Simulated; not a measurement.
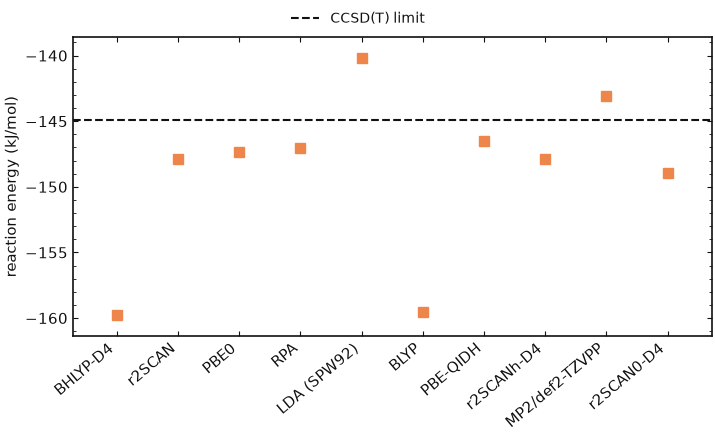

Electronic reaction energy of C₄H₁₁B (BC(C)(C)C) + AlHOCl₂ ([OH][Al]([Cl])[Cl]) → AlBH₂OCl₂ (B[O][Al]([Cl])[Cl]) + C₄H₁₀ (CC(C)C) (SMILES in brackets) at several levels (functionals in def2-TZVPP unless a basis is named), isolated molecules at PBE0-D4 triple-zeta geometries, minima by their frequencies, no zero-point or thermal terms. The line is frozen-core CCSD(T) at the basis limit (MP2 extrapolated from triple and quadruple zeta, plus CCSD(T) less MP2 in a smaller set). RPA and PBE-QIDH hold a correlation term that converges slowly with the basis, so part of the distance to the limit is basis error. No dispersion term is added to r2SCAN, PBE0, BLYP and PBE-QIDH. The distance of MP2/def2-TZVPP to the limit includes basis error.

**What range do the values span, the line included?**

From −159.8 kJ/mol (BHLYP-D4) to −140.2 kJ/mol (LDA (SPW92)).

**Give the values.**

```csv
level,kJ/mol,less CCSD(T) limit
BHLYP-D4,−159.8,−14.9
r2SCAN,−147.9,−3.0
PBE0,−147.4,−2.5
RPA,−147.0,−2.1
LDA (SPW92),−140.2,4.7
BLYP,−159.6,−14.7
PBE-QIDH,−146.5,−1.6
r2SCANh-D4,−147.8,−3.0
MP2/def2-TZVPP,−143.1,1.8
r2SCAN0-D4,−149.0,−4.1
CCSD(T) limit,−144.9,0.0
```

Known limits of this run: one conformer of each flexible molecule.
